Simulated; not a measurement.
## A small benchmark: atomisation enthalpy at 298 K

8 molecules with oxygen; the atomisation enthalpy at 298 K in kJ/mol, computed less measured. Shapes, held fixed at every level: PBE0-D4/def2-TZVP. Flexible molecules stand in one conformer, not always the lowest. Thermal terms are harmonic and unscaled (PBE0-D4/def2-TZVP); the spin-orbit lowering of the free atoms is taken from their spectra. Programs: an electronic-structure code. Measured values: Active Thermochemical Tables, CRC Handbook of Chemistry and Physics, NIST-JANAF tables.

Levels: A = SPW92/def2-TZVPP; B = PBE-D4/def2-TZVPP; C = CCSD(T)/def2-TZVPP; D = CCSD(T)/CBS estimate.

```json
{"molecule": "CH2O2 (formic acid)", "from tabulated heats": "2030", "A": "+400", "B": "+89", "C": "-67", "D": "-4"}
{"molecule": "CH3O (hydroxymethyl radical)", "from tabulated heats": "1636", "A": "+280", "B": "+50", "C": "-47", "D": "-1"}
{"molecule": "SClO2F (sulfuryl chloride fluoride)", "from tabulated heats": "1533", "A": "+506", "B": "+128", "C": "-113", "D": "-7"}
{"molecule": "C2HF3O2 (trifluoroacetic acid)", "from tabulated heats": "3420", "A": "+815", "B": "+196", "C": "-123", "D": "-15"}
{"molecule": "C2H6O2S (dimethyl sulfone)", "from tabulated heats": "3890", "A": "+699", "B": "+112", "C": "-142", "D": "-5"}
{"molecule": "C2H6O3S (dimethyl sulfite)", "from tabulated heats": "4250", "A": "+827", "B": "+142", "C": "-162", "D": "-14"}
{"molecule": "C4H6O2 (gamma-butyrolactone)", "from tabulated heats": "5040", "A": "+878", "B": "+182", "C": "-140", "D": "-12"}
{"molecule": "C4H9NO (butyramide)", "from tabulated heats": "5833", "A": "+919", "B": "+161", "C": "-167", "D": "-16"}
```

Problem. Which level does best on this set, which worst, and which err to one side?

Solution. 
```tsv
level	kind	mean error	mean absolute error	worst case
SPW92/def2-TZVPP	LDA	+665.5	665.5	C4H9NO
PBE-D4/def2-TZVPP	GGA	+132.5	132.5	C2HF3O2
CCSD(T)/def2-TZVPP	coupled cluster or CI	-120.1	120.1	C4H9NO
CCSD(T)/CBS estimate	coupled cluster or CI	-9.2	9.2	C4H9NO
```

On this set CCSD(T)/CBS estimate has the smallest mean absolute error and SPW92/def2-TZVPP the largest. SPW92/def2-TZVPP is too high in 8 of 8; PBE-D4/def2-TZVPP is too high in 8 of 8; CCSD(T)/def2-TZVPP is too low in 8 of 8; CCSD(T)/CBS estimate is too low in 8 of 8. The heats of C2HF3O2 come from older tables and can be uncertain by 10 kJ/mol or more. Heats of the atoms come from ATcT where it has them. The levels differ in basis as well as in method. The tabulated value of SClO2F is in doubt (older tables, estimates, or at odds with other calculations) and kept here. Over the 7 molecules whose values aren't doubted the mean absolute errors are A 688.3; B 133.1; C 121.1; D 9.6. For SPW92/def2-TZVPP and CCSD(T)/def2-TZVPP the error tends to grow with the atomisation enthalpy. Correlated wave functions converge slowly with the basis. Open shells run unrestricted. The CBS estimate extrapolates MP2 from def2-TZVPP and def2-QZVPP and adds CCSD(T) − MP2 in the triple-zeta set or, for some species, extrapolates the CCSD(T) correlation energy itself, cores frozen. The set is small.

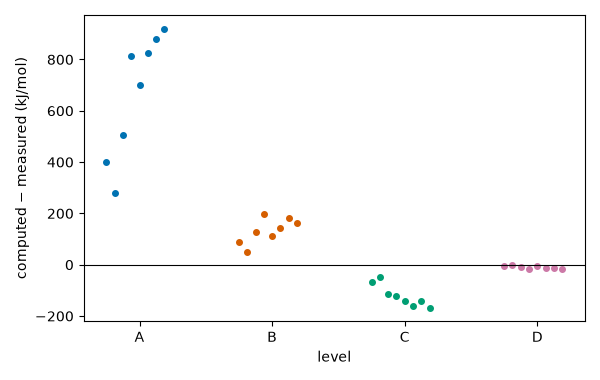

Errors of each level, one point a molecule.

Time and hardware: 32 of the runs behind this (inputs of 5 to 15 atoms) needed 0.55 s to 7.4 min of wall time each (median 4.6 s), on 2 to 4 threads of various AMD EPYC and Arm Neoverse processors (where recorded), plus one NVIDIA H100 GPU for 4 of the runs. Of these: PBE-D4/def2-TZVPP single point (8 runs), 1.1 to 4.9 s each on 2 to 4 threads, plus one NVIDIA H100 GPU for one of the runs; CCSD(T)/def2-TZVPP single point (8 runs), 4.3 s to 7.4 min each on 2 to 4 threads, plus one NVIDIA H100 GPU for one of the runs; PBE0-D4/def2-TZVP vibrational analysis (8 runs), 20 s to 5.1 min each on 2 to 4 threads, plus one NVIDIA H100 GPU for one of the runs. Launch command of the longest: `dft run in.yaml --threads 4 --pin off --events-out ev --progress --plain --max-ram 10444MiB`. Each time covers all that its run computed. Some hosts and some GPUs were shared, and the program was a development build.
